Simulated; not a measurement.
# NaC4: a trial structure relaxed

Where does this trial cell of NaC4 go when cell and atoms are let free?

Method: DFT PBE, scalar-relativistic, plane waves, PAW.

## (1) Starting point

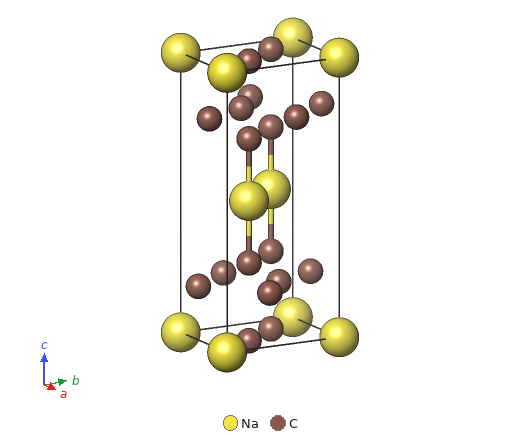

The starting structure, seen slightly off an axis (sodium yellow, carbon brown). Atoms on the faces are drawn again on the opposite ones.

Coordinates:

```cif
data_structure
_symmetry_space_group_name_H-M 'P-31m'
_symmetry_Int_Tables_number 162
_cell_length_a 5.3200
_cell_length_b 5.3200
_cell_length_c 9.2057
_cell_angle_alpha 90.000
_cell_angle_beta 90.000
_cell_angle_gamma 120.000
_cell_volume 225.64
loop_
_atom_site_label
_atom_site_type_symbol
_atom_site_symmetry_multiplicity
_atom_site_Wyckoff_symbol
_atom_site_fract_x
_atom_site_fract_y
_atom_site_fract_z
_atom_site_occupancy
Na1 Na 1 a 0.00000 0.00000 0.00000 1
Na2 Na 2 d 0.33333 0.66667 0.50000 1
C1 C 4 h 0.33333 0.66667 0.27798 1
C2 C 6 k 0.61876 0.00000 0.80819 1
C3 C 2 c 0.33333 0.66667 0.00000 1
```

Recipe of the guess: random cell by space group and Wyckoff sites (P-31m, No. 162). Lengths come from tabulated atomic sizes and are only a guess.

## (2) A first look at the guess

The input, input.yaml:

```yaml
crystal:
  lattice:
    - [5.32003913, 0.0, 0.0]
    - [-2.66001957, 4.60728904, 0.0]
    - [0.0, 0.0, 9.20569906]
  atoms:
    - { symbol: Na, position: [0.0, 0.0, 0.0] }
    - { symbol: Na, position: [0.33333333, 0.66666667, 0.5] }
    - { symbol: Na, position: [0.66666667, 0.33333333, 0.5] }
    - { symbol: C, position: [0.33333333, 0.66666667, 0.27798176] }
    - { symbol: C, position: [0.33333333, 0.66666667, 0.72201824] }
    - { symbol: C, position: [0.66666667, 0.33333333, 0.72201824] }
    - { symbol: C, position: [0.66666667, 0.33333333, 0.27798176] }
    - { symbol: C, position: [0.61875959, 0.0, 0.80819002] }
    - { symbol: C, position: [0.0, 0.61875959, 0.80819002] }
    - { symbol: C, position: [0.38124041, 0.38124041, 0.80819002] }
    - { symbol: C, position: [0.0, 0.38124041, 0.19180998] }
    - { symbol: C, position: [0.38124041, 0.0, 0.19180998] }
    - { symbol: C, position: [0.61875959, 0.61875959, 0.19180998] }
    - { symbol: C, position: [0.33333333, 0.66666667, 0.0] }
    - { symbol: C, position: [0.66666667, 0.33333333, 0.0] }
basis:
  ecutwfc: 420
kpoints:
  mp_grid: { grid: [6, 6, 2] }
hamiltonian:
  xc: pbe
scf:
  occupations: { method: gaussian, width: 0.1 }
  lower_state_search: "off"
output:
  forces: true
  stress: true
  eigenvalues: true
```

Started as:

```console
$ dft run input.yaml --threads 1 --pin off --max-ram 2560MiB --backend cpu --events-out ev --progress --plain --runs-dir out
```

Output (excerpt; [...] marks lines left out):

```text
[...]
SCF converged after 8 iterations
Free energy (F): -7426.735201 eV
[...]
E sigma→0 (E₀):  -7426.711856 eV
Entropy (-TS):   -0.046690 eV (-3.113 meV/atom)
Fermi energy:    3.002972 eV
[...]
--- Forces (eV/Å), atoms counted from 1 ---
  atom   1  Na     0.00000000     0.00000000     0.00000000
  atom   2  Na    -0.00000000     0.00000000     0.00000000
  atom   3  Na     0.00000000    -0.00000000     0.00000000
  atom   4  C      0.00000000    -0.00000000    -6.98916486
  atom   5  C      0.00000000    -0.00000000     6.98916486
  atom   6  C     -0.00000000    -0.00000000     6.98916486
  atom   7  C     -0.00000000     0.00000000    -6.98916486
  atom   8  C     -2.03668286    -0.00000000    -2.09989003
[...]
--- Stress (GPa, compression-positive) ---
      -25.286542      -0.000000       0.000000
       -0.000000     -25.286542       0.000000
        0.000000      -0.000000      -6.700421
  P = ⅓ Tr σ = -19.0912 GPa (-190.912 kbar)
--- Band table (eV; the first three rows and the last of 14) ---
[...]
```

It took 17 s on 1 thread of Arm Neoverse N1, shared host; peak memory 0.45 GiB.

The probe gives pressure -19.1 GPa, largest force 6.99 eV/Å, gap on this mesh none (metal). A guess like this is first relaxed loosely on the coarse mesh.

## (3) Spin check on a coarse mesh

The input, input.yaml:

```yaml
crystal:
  lattice:
    - [5.32003913, 0.0, 0.0]
    - [-2.66001957, 4.60728904, 0.0]
    - [0.0, 0.0, 9.20569906]
  atoms:
    - { symbol: Na, position: [0.0, 0.0, 0.0] }
    - { symbol: Na, position: [0.33333333, 0.66666667, 0.5] }
    - { symbol: Na, position: [0.66666667, 0.33333333, 0.5] }
    - { symbol: C, position: [0.33333333, 0.66666667, 0.27798176], spin: 1.0 }
    - { symbol: C, position: [0.33333333, 0.66666667, 0.72201824], spin: 1.0 }
    - { symbol: C, position: [0.66666667, 0.33333333, 0.72201824], spin: 1.0 }
    - { symbol: C, position: [0.66666667, 0.33333333, 0.27798176], spin: 1.0 }
    - { symbol: C, position: [0.61875959, 0.0, 0.80819002], spin: 1.0 }
    - { symbol: C, position: [0.0, 0.61875959, 0.80819002], spin: 1.0 }
    - { symbol: C, position: [0.38124041, 0.38124041, 0.80819002], spin: 1.0 }
    - { symbol: C, position: [0.0, 0.38124041, 0.19180998], spin: 1.0 }
    - { symbol: C, position: [0.38124041, 0.0, 0.19180998], spin: 1.0 }
    - { symbol: C, position: [0.61875959, 0.61875959, 0.19180998], spin: 1.0 }
    - { symbol: C, position: [0.33333333, 0.66666667, 0.0], spin: 1.0 }
    - { symbol: C, position: [0.66666667, 0.33333333, 0.0], spin: 1.0 }
basis:
  ecutwfc: 420
kpoints:
  mp_grid: { grid: [6, 6, 2] }
hamiltonian:
  xc: pbe
scf:
  occupations: { method: gaussian, width: 0.1 }
  lower_state_search: "off"
output:
  forces: true
  stress: true
  eigenvalues: true
  populations: true
magnetization:
  spin_polarized: true
```

Started as:

```console
$ dft run input.yaml --threads 1 --pin off --max-ram 2560MiB --backend cpu --events-out ev --progress --plain --runs-dir out
```

Output (excerpt; [...] marks lines left out):

```text
[...]
SCF converged after 27 iterations
Magnetization: 0.2929 μB (37.6465 up, 37.3535 down)
Absolute magnetization: 0.2949 μB (∫|ρ↑−ρ↓|, with the PAW one-centre terms)
Spin contamination: 0.0031 ħ² per cell (⟨S²⟩ above its minimum at these occupations)
[...]
Free energy (F): -7426.735258 eV
[...]
E sigma→0 (E₀):  -7426.712725 eV
Entropy (-TS):   -0.045066 eV (-3.004 meV/atom)
Fermi energy:    3.004460 eV
[...]
     2     Na      8.2801     0.0000
     3      C      4.2846     0.0049
     4      C      4.2846     0.0049
     5      C      4.2846     0.0049
     6      C      4.2846     0.0049
     7      C      4.1252     0.0435
     8      C      4.1252     0.0435
     9      C      4.1252     0.0435
    10      C      4.1252     0.0435
    11      C      4.1252     0.0435
    12      C      4.1252     0.0435
    13      C      3.9994     0.0060
    14      C      3.9994     0.0060
  spilling = 0.002890 (of n_electrons = 75.000000)
```

It took 1.8 min on 1 thread of Arm Neoverse N1, shared host; peak memory 0.61 GiB.

Per atom:

```tsv
atom	moment in the atom's sphere (μB)	Löwdin electrons
Na1	0.00	8.33
Na2	0.00	8.28
Na3	0.00	8.28
C4	0.00	4.28
C5	0.00	4.28
C6	0.00	4.28
C7	0.00	4.28
C8	0.02	4.13
C9	0.02	4.13
C10	0.02	4.13
C11	0.02	4.13
C12	0.02	4.13
C13	0.02	4.13
C14	0.01	4.00
C15	0.01	4.00
```

The Löwdin counts miss 0.22 of the 75 electrons, which the atomic orbitals do not span, so they are no charges.

The same cell is solved with trial moments on C. The largest site moment that stays is 0.02 μB and the cell's total 0.29 μB. The workflow keeps spin only above 0.25 μB on a site, so the next run goes without spin.

[end of part 1 of 4]
